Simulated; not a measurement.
F2HSn (SMILES [F][SnH][F]) (doublet)

```yaml
atoms:
  - { symbol: F, position_ang: [0.6742, -1.2256, 1.0472] }
  - { symbol: Sn, position_ang: [-0.5352, -0.0422, 0.1416] }
  - { symbol: F, position_ang: [0.3447, 1.6511, 0.3457] }
  - { symbol: H, position_ang: [-0.4282, -0.4436, -1.5547] }
```

Geometry: PBE0-D4/def2-TZVP; core potentials replace the inner electrons of Sn.

Level of theory: UKS PBE0-D4/def2-TZVPP.

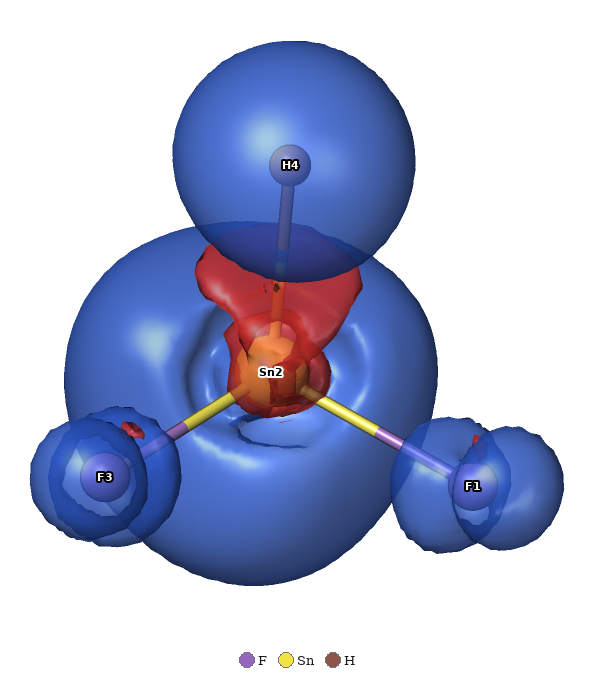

Figure 1. Isosurfaces of the spin density (α minus β) at +0.015 (blue) and −0.015 e/Å³ (red), seen at a tilt.

Q: Which atoms carry the spin?

A: The unpaired spin (1 electron) lies mostly on Sn2 (about 0.7) and H4 (about 0.2), in electrons by Hirshfeld's partition.

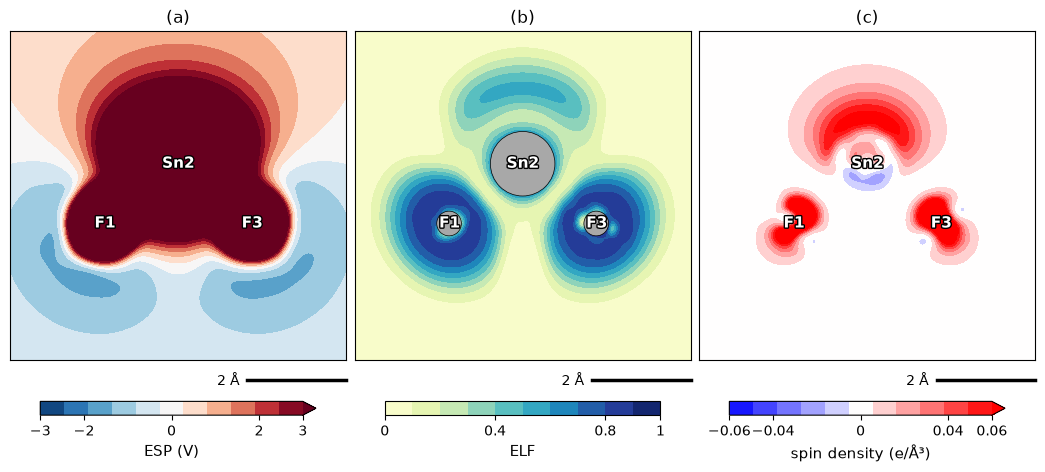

Figure 2. (a) electrostatic potential; (b) electron localisation function; (c) spin density on the plane of atoms F1, Sn2 and F3. Grey discs cover the atomic cores in the ELF map.

Q: What do the fields say about this system?

A:
- Atoms in the plane: F and Sn.
- Sn–F (1.92 Å): the ELF peaks at about 0.80 in the valence shell of F, 0.5 Å from its nucleus, and drops to about 0.15 between the two atoms.
- The ELF also peaks beside F1 and F3, away from the bonds: non-bonding electrons, paired or unpaired.
- In this plane, outside the dense part of the molecule, the potential is most negative (−1.6 V) near F1 and F3.

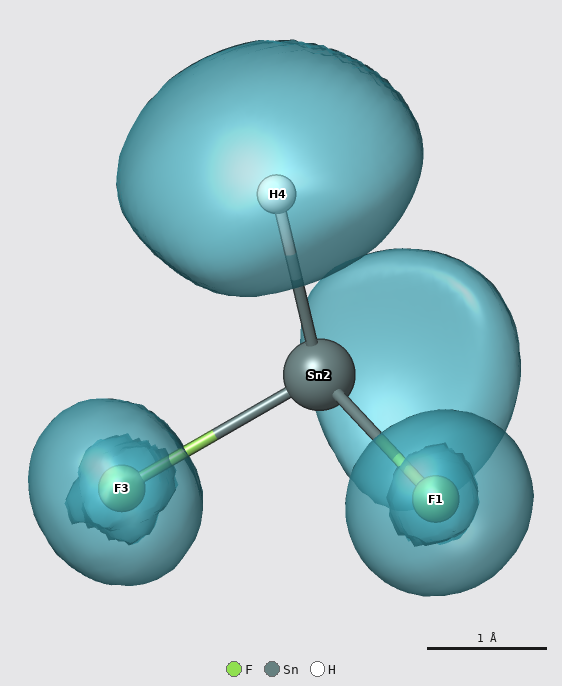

Figure 3. Isosurface of the electron localisation function at 0.75 (cyan), seen at a tilt. Core shells and regions of very low density are left out.

Q: Where are the electrons localised?

A: The ELF exceeds this value in one region around a hydrogen nucleus, one lobe on Sn, pointing away from the bonds (non-bonding electrons) and two regions wrapped around F (the valence shell of each).


 Sn–H (1.75 Å): the ELF climbs to about 1 towards the hydrogen.

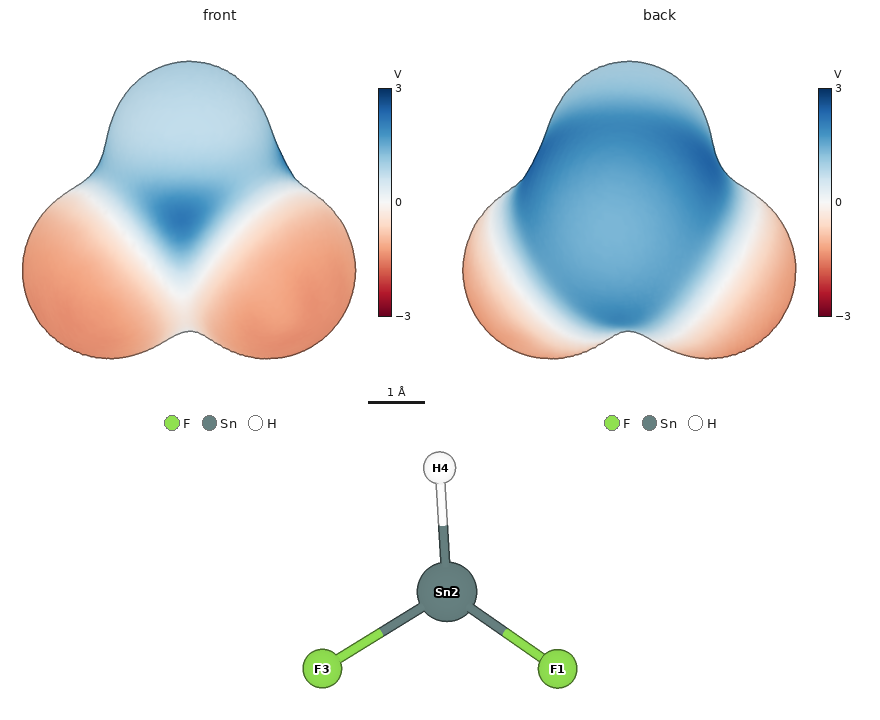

Figure 4. The electrostatic potential painted on the density surface at 0.002 e/bohr³, seen from the front and from behind; the colour scale runs from red (negative) to blue (positive). The bare structure is drawn below in the same view.

Q: Which sites attract a positive test charge, and which a negative one?

A: A positive charge is drawn to the negative regions and a negative charge to the positive ones. The most negative region (about −1.4 V) lies over F1 and F3, the most positive (about +2.3 V) over Sn2.

Cost: the PBE0-D4/def2-TZVPP single point behind this (4 atoms in its input) took 3.6 s on 2 threads (processor not recorded). The command was `dft run in.yaml --threads 2 --pin off --events-out ev --progress --plain --max-ram 32768MiB --backend cpu`. The program was a development build.
